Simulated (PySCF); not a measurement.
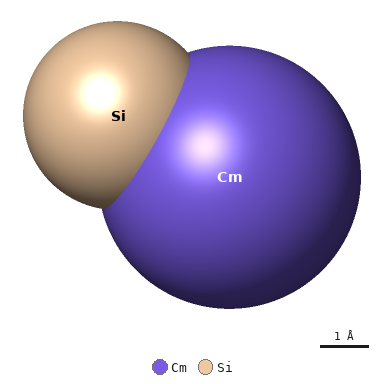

A diatomic species, drawn at its MP2/ANO-RCC-VDZP (ROHF) bond length. State: neutral, multiplicity 11. Singly occupied orbitals: π↑↑↑↑ δ↑↑ φ↑↑ σ↑↑. Program: PySCF 2.14.0; spin-free X2C-1e, Gaussian nucleus.

Give the equilibrium distance, the harmonic wavenumber and the dissociation energy to ground-configuration atoms with B97-3/ANO-RCC-VDZP (UKS); HF/ANO-RCC-VDZP (ROHF); MP2/ANO-RCC-VDZP (ROHF); PBE/ANO-RCC-VDZP (UKS); PBE0/ANO-RCC-VDZP (UKS); SCS-MP2/ANO-RCC-VDZP (ROHF); r2SCAN/ANO-RCC-VDZP (UKS).

The species is CmSi.

| level | r_e (Å) | ω_e (cm⁻¹) | D_e (eV) |
| --- | --- | --- | --- |
| B97-3/ANO-RCC-VDZP (UKS) | 2.760 | 273 | 2.50 |
| HF/ANO-RCC-VDZP (ROHF) | 2.876 | 241 | 1.62 |
| MP2/ANO-RCC-VDZP (ROHF) | 2.698 | 277 | 2.56 |
| PBE/ANO-RCC-VDZP (UKS) | 2.740 | 276 | 2.93 |
| PBE0/ANO-RCC-VDZP (UKS) | 2.735 | 281 | 2.66 |
| SCS-MP2/ANO-RCC-VDZP (ROHF) | 2.738 | 269 | 2.28 |
| r2SCAN/ANO-RCC-VDZP (UKS) | 2.722 | 284 | 2.72 |
